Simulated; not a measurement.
# Slab bands of Cu(111)-(√3×√3)R30°-As surface alloy

Aim: the slab bands of Cu(111)-(√3×√3)R30°-As surface alloy, with their weight on the outer layers.

Calculated with an electronic-structure code; plane-wave DFT, PBEsol, built-in PAW, in the first sound run; inputs show where later runs differ.

## Step 1: The structure

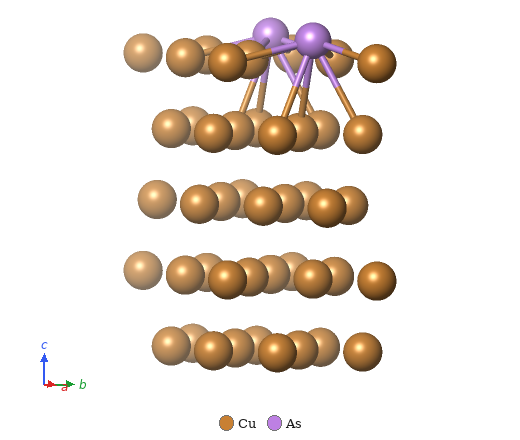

The cell as given, from the side, with the c axis up (copper orange, arsenic purple). 2×1×1 cells are drawn. Bonds to atoms that aren't drawn are left out. Some periodic images of atoms are drawn too.

The cell holds 15 atoms: 14 Cu and 1 As. Its edges and angles: a = 4.421 Å, b = 4.421 Å, c = 26.937 Å, α = 90.0°, β = 90.0°, γ = 60.0°. Vacuum lies along c.

## Step 2: Relaxing the slab

The structure is relaxed first, because levels and dipoles at a surface follow the positions of the outer atoms.

File input.yaml:

```yaml
crystal:
  lattice:
    - [4.4213289857, 0.0, 0.0]
    - [2.2106644929, 3.8289832201, 0.0]
    - [0.0, 0.0, 26.9369378871]
  atoms:
    - { symbol: Cu, position: [0.0, 0.33333333, 0.3341137006] }
    - { symbol: Cu, position: [0.33333333, 0.66666667, 0.3341137006] }
    - { symbol: Cu, position: [0.66666667, 0.0, 0.3341137006] }
    - { symbol: Cu, position: [0.0, 0.0, 0.4114882886] }
    - { symbol: Cu, position: [0.33333333, 0.33333333, 0.4114882886] }
    - { symbol: Cu, position: [0.66666667, 0.66666667, 0.4114882886] }
    - { symbol: Cu, position: [0.0, 0.66666667, 0.4888628766] }
    - { symbol: Cu, position: [0.33333333, 0.0, 0.4888628766] }
    - { symbol: Cu, position: [0.66666667, 0.33333333, 0.4888628766] }
    - { symbol: Cu, position: [0.0, 0.33333333, 0.5662374647] }
    - { symbol: Cu, position: [0.33333333, 0.66666667, 0.5662374647] }
    - { symbol: Cu, position: [0.66666667, 0.0, 0.5662374647] }
    - { symbol: Cu, position: [0.0, 0.0, 0.6436120527] }
    - { symbol: Cu, position: [0.33333333, 0.33333333, 0.6436120527] }
    - { symbol: As, position: [0.66666667, 0.66666667, 0.6658862994] }
kpoints:
  mp_grid: { grid: [12, 12, 1] }
hamiltonian:
  xc: pbesol
scf:
  occupations: { method: fermi_dirac, width: 0.1 }
  convergence: { dr2_threshold: 1.0e-08 }
efield:
  axis: 3
  dipole_correction: true
  ramp_position: 0.97
  ramp_width: 0.06
relax:
  f_tol: 0.01
  max_steps: 60
  constraints: [{ sites: [0, 1, 2, 3, 4, 5] }]
output:
  write_potential: true
  write_density: true
  volumetric_format: npy
```

Started as:

```
> dft run input.yaml --threads 4 --pin off --max-ram 12288MiB --backend cpu --events-out ev --progress --plain --runs-dir out
```

Numbers of over 12 decimals in the logs are rounded to 6 here.

What it wrote:

```text
Engine: dft, x86_64-unknown-linux-gnu
Pseudopotentials: kind: paw
Pseudopotential: Cu, paw, valence charge 19, recommended cutoff 420 eV (normal), Cu.paw
Pseudopotential: As, paw, valence charge 15, recommended cutoff 420 eV (normal), As.paw
Functional definition: PBEsol
  exchange = pbesol_x
  correlation = pbesol_c
Crystal: 15 atoms, lattice volume = 456.021 Å³
Basis set: ecut = 420 eV, 8965 PW (Γ), exchange–correlation on 60×60×384 points (8 copies of the dense FFT grid, shifted against one another)
Bands: 169, of which v1, the nominal top of the filled ones, is band 141 counted from 1 (140 counted from 0)
Symmetry: 6 space group operations
Space group: P31m (ITA 157), of the structure as read, at distance tolerance 7.7e-5 Å
k-points: 19 of 144 (time reversal used)
Non-local potential: Cu, projectors of the file, l = 0: 3, l = 1: 2, l = 2: 3, l = 3: 1
Non-local potential: As, projectors of the file, l = 0: 2, l = 1: 2, l = 2: 3, l = 3: 1
PAW form: soft (Blöchl's): semilocal exchange-correlation on the pseudo side does not see the compensation charge
PAW frozen core: Cu, regenerated for the run's functional, and the local potential with it (the file was generated under x = pbe(κ = 0.804, μ = 0.219515), c = pbe(β = 0.066725))
PAW frozen core: As, regenerated for the run's functional, and the local potential with it (the file was generated under x = pbe(κ = 0.804, μ = 0.219515), c = pbe(β = 0.066725))
PAW one-centre angular grid: Cu, 590 points (default); XC on 64 Gauss nodes
PAW one-centre angular grid: As, 590 points (default); XC on 64 Gauss nodes
Initial density: superposition of atomic densities (neutral atoms: chi_scale 0, normalization atom), corrected by the library's trained network
Initial wavefunctions: pseudopotential atomic-orbital guess
Functional: x = pbesol(κ = 0.804, μ = 0.123457), c = pbesol(β = 0.046)
SCF iter   1: F=—  HF=-97053.138554 eV  |F-HF|=—  |Δ(HF+E_count)|=         —  Δρ=1.28e-2  dr2=7.02e-1  ethr=1.77e-3  p=0.034 e·Å  D=1.37e-2 V/Å  ΔV_dip=-0.37 eV  dr2_dipole=9.41e-2  V_vac-E_F(+/−)=4.48/4.85 eV  ⟨swp⟩=6.8  Hψ=13073  notcnv=0  defer=216
efield: sawtooth ramp at fractional position 0.9700 (set: `efield.ramp_position`, or a place that a band, a saddle search or an elastic batch's reference lends), width 0.0600; the density the first Hamiltonian is built on has a dipole p = 0.034 e·Å; the dipole correction subtracts the counter field D = 1.37e-2 V/Å, which shifts the + side's vacuum level by -0.37 eV against the − side's; the planar-averaged density in the ramp window peaks in size at 2.9e-5 e/Å³
preconditioner: auto → LDOS  [metal: Δε(μ)=0.050 eV  Ē_g=8.370 eV  σ=0.100 eV  W_gap=0.12  n_scr=122 (ndim 8)  ℏωp=21.9 eV  f_vac=0.565  D(μ)=5.01/eV (n_scr^D=12)  β→1.0]
SCF iter   2: F=—  HF=-97053.747408 eV  |F-HF|=—  |Δ(HF+E_count)|=   6.09e-1  Δρ=3.28e-2  dr2=2.63e0  ethr=2.50e-4  p=0.023 e·Å  D=9.05e-3 V/Å  ΔV_dip=-0.24 eV  dr2_dipole=3.10e-4  V_vac-E_F(+/−)=4.81/5.05 eV  ⟨swp⟩=3.0  Hψ=7606  notcnv=0  defer=306  recentre
SCF iter   3: F=—  HF=-97053.064587 eV  |F-HF|=—  |Δ(HF+E_count)|=   6.83e-1  Δρ=3.84e-3  dr2=5.76e-2  ethr=2.50e-4  p=0.021 e·Å  D=8.53e-3 V/Å  ΔV_dip=-0.23 eV  dr2_dipole=5.17e-3  V_vac-E_F(+/−)=4.67/4.90 eV  ⟨swp⟩=2.6  Hψ=5965  notcnv=0  defer=306
SCF iter   4: F=—  HF=-97053.055295 eV  |F-HF|=—  |Δ(HF+E_count)|=   9.29e-3  Δρ=6.16e-4  dr2=1.17e-3  ethr=2.05e-5  p=0.020 e·Å  D=7.94e-3 V/Å  ΔV_dip=-0.21 eV  dr2_dipole=4.21e-5  V_vac-E_F(+/−)=4.70/4.91 eV  ⟨swp⟩=2.4  Hψ=5212  notcnv=0  defer=309
SCF iter   5: F=—  HF=-97053.055343 eV  |F-HF|=—  |Δ(HF+E_count)|=   4.73e-5  Δρ=1.51e-4  dr2=1.77e-4  ethr=4.17e-7  p=0.020 e·Å  D=7.95e-3 V/Å  ΔV_dip=-0.21 eV  dr2_dipole=6.55e-6  V_vac-E_F(+/−)=4.70/4.92 eV  ⟨swp⟩=3.4  Hψ=6369  notcnv=0  defer=309
SCF iter   6: F=—  HF=-97053.055469 eV  |F-HF|=—  |Δ(HF+E_count)|=   1.27e-4  Δρ=1.12e-4  dr2=7.07e-5  ethr=6.31e-8  p=0.020 e·Å  D=8.07e-3 V/Å  ΔV_dip=-0.22 eV  dr2_dipole=1.34e-5  V_vac-E_F(+/−)=4.71/4.92 eV  ⟨swp⟩=2.0  Hψ=4254  notcnv=0  defer=309
SCF iter   7: F=—  HF=-97053.055491 eV  |F-HF|=—  |Δ(HF+E_count)|=   2.18e-5  Δρ=8.22e-5  dr2=3.16e-5  ethr=2.51e-8  p=0.021 e·Å  D=8.24e-3 V/Å  ΔV_dip=-0.22 eV  dr2_dipole=7.10e-6  V_vac-E_F(+/−)=4.71/4.93 eV  ⟨swp⟩=2.2  Hψ=4157  notcnv=0  defer=309
SCF iter   8: F=—  HF=-97053.055470 eV  |F-HF|=—  |Δ(HF+E_count)|=   2.07e-5  Δρ=1.41e-5  dr2=2.41e-6  ethr=1.12e-8  p=0.021 e·Å  D=8.32e-3 V/Å  ΔV_dip=-0.22 eV  dr2_dipole=1.11e-6  V_vac-E_F(+/−)=4.71/4.93 eV  ⟨swp⟩=2.1  Hψ=4032  notcnv=0  defer=309
SCF iter   9: F=—  HF=-97053.056154 eV  |F-HF|=—  |Δ(HF+E_count)|=   6.83e-4  Δρ=7.37e-6  dr2=3.10e-7  ethr=8.58e-10  p=0.021 e·Å  D=8.39e-3 V/Å  ΔV_dip=-0.23 eV  dr2_dipole=4.83e-8  V_vac-E_F(+/−)=4.71/4.93 eV  ⟨swp⟩=2.2  Hψ=4458  notcnv=0  defer=309
SCF iter  10: F=—  HF=-97053.056155 eV  |F-HF|=—  |Δ(HF+E_count)|=   9.86e-7  Δρ=6.67e-6  dr2=1.52e-7  ethr=1.10e-10  p=0.021 e·Å  D=8.42e-3 V/Å  ΔV_dip=-0.23 eV  dr2_dipole=3.08e-9  V_vac-E_F(+/−)=4.71/4.94 eV  ⟨swp⟩=2.2  Hψ=4427  notcnv=0  defer=309
SCF iter  11: F=—  HF=-97053.056155 eV  |F-HF|=—  |Δ(HF+E_count)|=   6.40e-8  Δρ=1.68e-6  dr2=1.24e-8  ethr=5.42e-11  p=0.021 e·Å  D=8.42e-3 V/Å  ΔV_dip=-0.23 eV  dr2_dipole=4.96e-10  V_vac-E_F(+/−)=4.71/4.94 eV  ⟨swp⟩=2.0  Hψ=4297  notcnv=0  defer=309
SCF iter  12: F=-97053.056155 eV  HF=-97053.056155 eV  |F-HF|=2.84e-8  |Δ(HF+E_count)|=   4.13e-8  Δρ=5.46e-7  dr2=1.12e-9  ethr=3.56e-12  p=0.021 e·Å  D=8.42e-3 V/Å  ΔV_dip=-0.23 eV  dr2_dipole=2.18e-14  V_vac-E_F(+/−)=4.71/4.94 eV  ⟨swp⟩=9.1  Hψ=20542  notcnv=0
SCF 1 converged in 12 iterations: F = -97053.056155 eV  dr2 = 1.12e-9
  greatest PAW one-centre occupation: 1.000 electrons in one spin orbital (limit 2), on the Cu atom at site 13 (counted from 0), in its partial waves of l = 0
relax step   1: F+E_penalty+E_count = -97053.05615491 eV  Δ(F+E_penalty+E_count) = +0.000e0 eV  max|allowed force component| = 7.959e-1 eV/Å  Δτ_max = 0.0000 Å  (12 SCF iters, accepted)
Initial density: handed on by an earlier stage of this run
Initial wavefunctions: those handed on with the density
iter 1 solved again at ethr=4.27e-5 eV; its pass at ethr=3.10e-3 eV (dr2=1.20e-1 eV) is discarded
SCF iter   1: F=—  HF=-97053.207096 eV  |F-HF|=—  |Δ(HF+E_count)|=         —  Δρ=3.90e-3  dr2=8.64e-2  ethr=4.27e-5  p=0.021 e·Å  D=8.43e-3 V/Å  ΔV_dip=-0.23 eV  dr2_dipole=2.82e-2  V_vac-E_F(+/−)=4.69/4.92 eV  ⟨swp⟩=1.8  Hψ=12351  notcnv=0  defer=300
[...]
SCF iter   1: F=—  HF=-97053.328671 eV  |F-HF|=—  |Δ(HF+E_count)|=         —  Δρ=1.24e-3  dr2=3.54e-3  ethr=8.65e-6  p=0.038 e·Å  D=1.51e-2 V/Å  ΔV_dip=-0.41 eV  dr2_dipole=3.87e-5  V_vac-E_F(+/−)=4.54/4.94 eV  ⟨swp⟩=3.4  Hψ=6441  notcnv=0  defer=316
efield: sawtooth ramp at fractional position 0.9700 (set: `efield.ramp_position`, or a place that a band, a saddle search or an elastic batch's reference lends), width 0.0600; the density the first Hamiltonian is built on has a dipole p = 0.038 e·Å; the dipole correction subtracts the counter field D = 1.51e-2 V/Å, which shifts the + side's vacuum level by -0.41 eV against the − side's; the planar-averaged density in the ramp window peaks in size at 1.8e-5 e/Å³
preconditioner: auto → LDOS  [metal: Δε(μ)=0.027 eV  Ē_g=8.661 eV  σ=0.100 eV  W_gap=0.07  n_scr=122 (ndim 8)  ℏωp=21.9 eV  f_vac=0.578  D(μ)=4.50/eV (n_scr^D=10)  β→1.0]
SCF iter   2: F=—  HF=-97053.327058 eV  |F-HF|=—  |Δ(HF+E_count)|=   1.61e-3  Δρ=3.88e-4  dr2=9.95e-4  ethr=1.26e-6  p=0.037 e·Å  D=1.45e-2 V/Å  ΔV_dip=-0.39 eV  dr2_dipole=1.41e-4  V_vac-E_F(+/−)=4.55/4.94 eV  ⟨swp⟩=2.3  Hψ=6336  notcnv=0  defer=316
SCF iter   3: F=—  HF=-97053.326900 eV  |F-HF|=—  |Δ(HF+E_count)|=   1.58e-4  Δρ=3.83e-4  dr2=3.98e-4  ethr=3.54e-7  p=0.038 e·Å  D=1.51e-2 V/Å  ΔV_dip=-0.41 eV  dr2_dipole=2.75e-6  V_vac-E_F(+/−)=4.54/4.94 eV  ⟨swp⟩=2.6  Hψ=5635  notcnv=0  defer=316
SCF iter   4: F=—  HF=-97053.326821 eV  |F-HF|=—  |Δ(HF+E_count)|=   7.98e-5  Δρ=1.31e-4  dr2=5.04e-5  ethr=1.42e-7  p=0.038 e·Å  D=1.49e-2 V/Å  ΔV_dip=-0.40 eV  dr2_dipole=2.62e-6  V_vac-E_F(+/−)=4.54/4.94 eV  ⟨swp⟩=2.9  Hψ=5818  notcnv=0  defer=316
SCF iter   5: F=—  HF=-97053.326773 eV  |F-HF|=—  |Δ(HF+E_count)|=   4.78e-5  Δρ=3.78e-5  dr2=3.86e-6  ethr=1.79e-8  p=0.038 e·Å  D=1.49e-2 V/Å  ΔV_dip=-0.40 eV  dr2_dipole=9.38e-8  V_vac-E_F(+/−)=4.54/4.94 eV  ⟨swp⟩=2.9  Hψ=4959  notcnv=0  defer=316
SCF iter   6: F=—  HF=-97053.327415 eV  |F-HF|=—  |Δ(HF+E_count)|=   6.42e-4  Δρ=8.26e-6  dr2=2.79e-7  ethr=1.38e-9  p=0.038 e·Å  D=1.49e-2 V/Å  ΔV_dip=-0.40 eV  dr2_dipole=2.24e-8  V_vac-E_F(+/−)=4.54/4.94 eV  ⟨swp⟩=2.1  Hψ=5542  notcnv=0  defer=316
SCF iter   7: F=—  HF=-97053.327416 eV  |F-HF|=—  |Δ(HF+E_count)|=   8.25e-7  Δρ=4.53e-6  dr2=8.18e-8  ethr=9.93e-11  p=0.038 e·Å  D=1.49e-2 V/Å  ΔV_dip=-0.40 eV  dr2_dipole=6.66e-9  V_vac-E_F(+/−)=4.54/4.94 eV  ⟨swp⟩=2.1  Hψ=5048  notcnv=0  defer=316
SCF iter   8: F=—  HF=-97053.327416 eV  |F-HF|=—  |Δ(HF+E_count)|=   1.97e-7  Δρ=2.06e-6  dr2=1.54e-8  ethr=2.91e-11  p=0.038 e·Å  D=1.49e-2 V/Å  ΔV_dip=-0.40 eV  dr2_dipole=1.80e-11  V_vac-E_F(+/−)=4.54/4.94 eV  ⟨swp⟩=2.0  Hψ=5130  notcnv=0  defer=316
SCF iter   9: F=-97053.327416 eV  HF=-97053.327416 eV  |F-HF|=1.34e-8  |Δ(HF+E_count)|=   1.17e-8  Δρ=4.82e-7  dr2=1.60e-9  ethr=3.56e-12  p=0.038 e·Å  D=1.49e-2 V/Å  ΔV_dip=-0.40 eV  dr2_dipole=1.98e-13  V_vac-E_F(+/−)=4.54/4.94 eV  ⟨swp⟩=8.8  Hψ=20513  notcnv=0
SCF 5 converged in 9 iterations: F = -97053.327416 eV  dr2 = 1.60e-9
relax step   5: F+E_penalty+E_count = -97053.32741583 eV  Δ(F+E_penalty+E_count) = -2.355e-3 eV  max|allowed force component| = 5.652e-3 eV/Å  Δτ_max = 0.0162 Å  (9 SCF iters, accepted)
NSCF: frozen V_eff on 19 k-points
the band table was solved once a step of the walk had ended and its energy, with any forces and stress, was formed, with the checks that follow a solve (15701 applications of the Hamiltonian). They found nothing against the state; the energy, forces and stress were not computed again (output.eigenvalues in the input reference)
WARN: The output density's exchange-correlation potential varies sharply where the density is thin. Do not read a vacuum level from v_tot or v_xc, or from such a field of the output density. On a cell that repeats whose density bears no net charge and no dipole along the vacuum's axis use v_es (v_loc + v_h of the components); under efield.dipole_correction with no amplitude use v_es + v_field, which holds any externa [...]
SCF converged after 9 iterations
Free energy (F): -97053.327416 eV
Harris-Foulkes:  -97053.327416 eV  (|F-HF|=1.34e-8)
Internal energy: -97053.175536 eV  (E = F + TS)
E sigma→0 (E₀):  -97053.251476 eV
Entropy (-TS):   -0.151880 eV (-10.125 meV/atom)
Fermi energy:    3.758156 eV
Dipole field:    D = 0.014894 V/Å  (p = 0.037536 e·Å, saw-weighted, corrected)
Work function:   Φ+ = 4.5423 eV   Φ− = 4.9435 eV
Levels:          The Fermi level and band energies are counted from a zero that moves with the ramp; work functions are not
--- Per-component energies (eV) ---
  E_band       = -8808.902489
  E_kinetic    = 4304.608873
  E_local      = -801761.754536  (includes V_loc(G=0)·N_el)
  E_nonlocal   = 4830.450463
  E_hartree    = 395796.490392
  E_xc         = -1320.356970
  E_vxc        = -1688.432739  (∫ρ·V_xc dr)
  E_paw        = -24576.635029  (= ΣΔE_a)
  E_vpaw       = -6088.442057  (= ΣTr[D̂ρ^β])
  E_aug_tail   = 0.003473  (compensation charges beyond the density's cutoff)
  E_efield     = 0.000280  (sawtooth field / dipole correction)
  E_vefield    = 1.698436  (∫n·V_field dr)
  E_ewald      = 325670.164259
  E_core_change = 3.853259  (= ΣΔE_core)
  E_smearing   = -0.151880  (= −TS)
  E_closure    = 0.000000  (closes the sum)
  Σ components = -97053.327416   (vs F -97053.327416, Δ=0.00e0)
--- Forces (eV/Å), atoms counted from 1 ---
  atom   1  Cu     0.00708080    -0.01226431     0.27166727
  atom   2  Cu    -0.01416161     0.00000000     0.27166727
  atom   3  Cu     0.00708080     0.01226431     0.27166727
  atom   4  Cu    -0.00000000     0.00000000    -0.32164269
  atom   5  Cu    -0.00000000    -0.00000000    -0.32164269
  atom   6  Cu    -0.00000000    -0.00000000    -0.15250280
  atom   7  Cu    -0.00408268     0.00000000    -0.00339364
  atom   8  Cu     0.00204134    -0.00353571    -0.00339364
  atom   9  Cu     0.00204134     0.00353571    -0.00339364
  atom  10  Cu    -0.00229171     0.00396935    -0.00565162
  atom  11  Cu     0.00458341    -0.00000000    -0.00565162
  atom  12  Cu    -0.00229171    -0.00396935    -0.00565162
  atom  13  Cu     0.00000000     0.00000000     0.00249353
  atom  14  Cu    -0.00000000    -0.00000000     0.00249353
  atom  15  As    -0.00000000    -0.00000000     0.00293095
  max |Σ_I F_I| component: 4.14e-6 eV/Å
--- Band table (eV; the first three rows and the last of 19) ---
  k-point 0: bands = [... 137 lower, 3.3197, 4.3406, 4.3406, 6.1333, 6.1333, 6.9293, 6.9447, 7.0640, ... 24 higher]
  k-point 1: bands = [... 137 lower, 3.3676, 4.0339, 4.3025, 5.6634, 6.0219, 6.3191, 6.3925, 6.6874, ... 24 higher]
  k-point 2: bands = [... 137 lower, 3.4675, 3.7888, 4.2385, 4.5340, 5.3040, 5.5475, 5.9039, 6.3419, ... 24 higher]
  k-point 18: bands = [... 137 lower, 2.2206, 2.2382, 2.2382, 2.9944, 3.6168, 3.6168, 4.5477, 5.7163, ... 24 higher]
--- Relaxed structure (5 steps of the walk, 5 accepted, 0 SCFs on fresh bases) ---
  F+E_penalty+E_count = -97053.32741583 eV   max|allowed force component| = 5.652e-3 eV/Å
  atoms:
    - { symbol: Cu, position: [1.6666666935449825e-9, 0.333333, 0.3341137006] }
    - { symbol: Cu, position: [0.333333, 0.666667, 0.3341137006] }
    - { symbol: Cu, position: [0.666667, 1.6666666738076843e-9, 0.3341137006] }
    - { symbol: Cu, position: [0.0, 0.0, 0.4114882886] }
    - { symbol: Cu, position: [0.333333, 0.333333, 0.4114882886] }
    - { symbol: Cu, position: [0.666667, 0.666667, 0.4114882886] }
    - { symbol: Cu, position: [0.00254954, 0.666667, 0.486992] }
    - { symbol: Cu, position: [0.330784, 0.00254954, 0.486992] }
    - { symbol: Cu, position: [0.666667, 0.330784, 0.486992] }
    - { symbol: Cu, position: [-0.00281262, 0.336146, 0.562405] }
    - { symbol: Cu, position: [0.336146, 0.666667, 0.562405] }
    - { symbol: Cu, position: [0.666667, -0.00281262, 0.562405] }
    - { symbol: Cu, position: [-1.8058074307220345e-18, -5.64994152951108e-19, 0.639272] }
    - { symbol: Cu, position: [0.333333, 0.333333, 0.639272] }
    - { symbol: As, position: [0.666667, 0.666667, 0.644055] }
```

Wall time 2.8 min (4 threads of Intel Xeon Platinum 8375C at 2.90GHz (Ice Lake), shared host); peak memory 2.3 GiB.

Relaxation path:

```csv
step,energy less that of the first step (eV),largest force component (eV/Å)
1,0.0000,0.7959
2,-0.1387,0.5825
3,-0.2324,0.3136
4,-0.2689,0.0733
5,-0.2713,0.0057
```

Forces are held to the 6 operations that the run works with; a distortion that breaks them can't arise in this run.

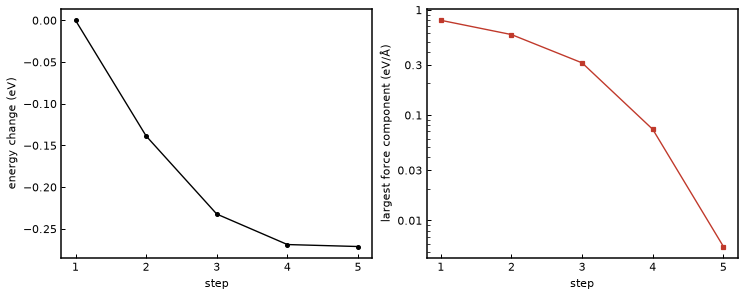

Energy and largest force along the relaxation.

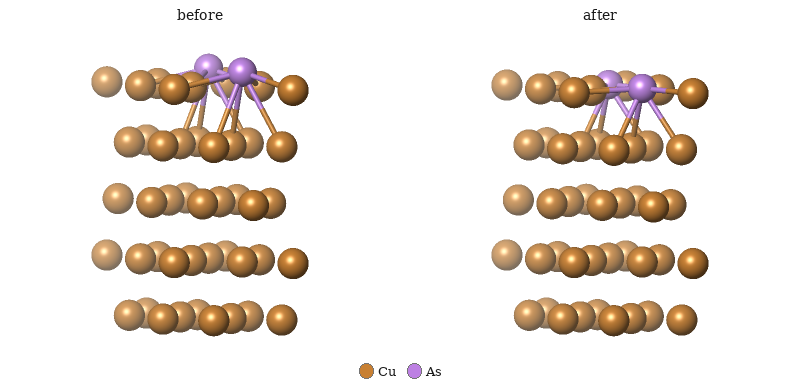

Before and after, at one scale. Bonds to atoms that aren't drawn are left out.

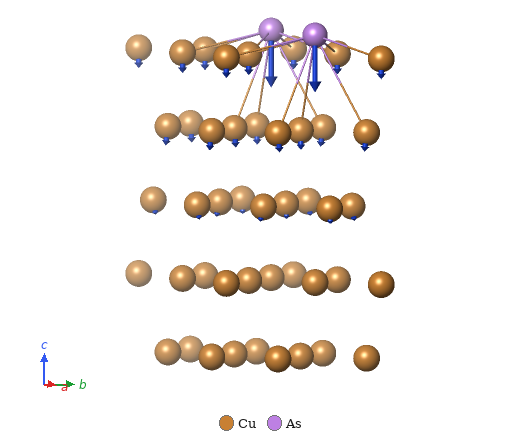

Displacements in the relaxation, exaggerated; the longest in the cell stands for 0.59 Å. Bonds to atoms that aren't drawn are left out. 2×1×1 cells are drawn. Some periodic images of atoms are drawn too.

The atoms that moved most (Å):

```csv
atom,dx,dy,dz,length
As15,0.000,0.000,-0.588,0.588
Cu14,0.000,0.000,-0.117,0.117
Cu13,0.000,0.000,-0.117,0.117
Cu11,0.012,0.000,-0.103,0.104
Cu12,-0.006,-0.011,-0.103,0.104
Cu10,-0.006,0.011,-0.103,0.104
Cu7,0.011,0.000,-0.050,0.052
Cu9,-0.006,-0.010,-0.050,0.052
```

Numbers from this step:

| Item | Value |
| --- | --- |
| energy at zero smearing | -97053.2515 eV |
| work function, upper face | 4.542 eV |
| work function, lower face | 4.944 eV |
| dipole along the normal | 0.03754 e·Å |
| step between the vacuum levels | -0.4012 eV |

The relaxation took 5 steps and lowered the energy by 0.27 eV; the largest force on the free atoms ends at 0.0057 eV/Å.

The work function of the upper face is 4.54 eV.

[end of part 1 of 3]

[Logs are printed without paths, hosts, clocks, repeated set-up lines and the standing remarks that a program may print on its own settings, such as how far it seeks lower states.]

[Hosts, paths, dates, database ids (printed as entryN), source tags and the programs' standing remarks are cut or masked in the printed files.]

[Maps of the electrostatic potential energy from the program leave out the sawtooth potential of an applied field or a dipole correction, so their vacuum need not be flat; planar profiles and work functions include it.]
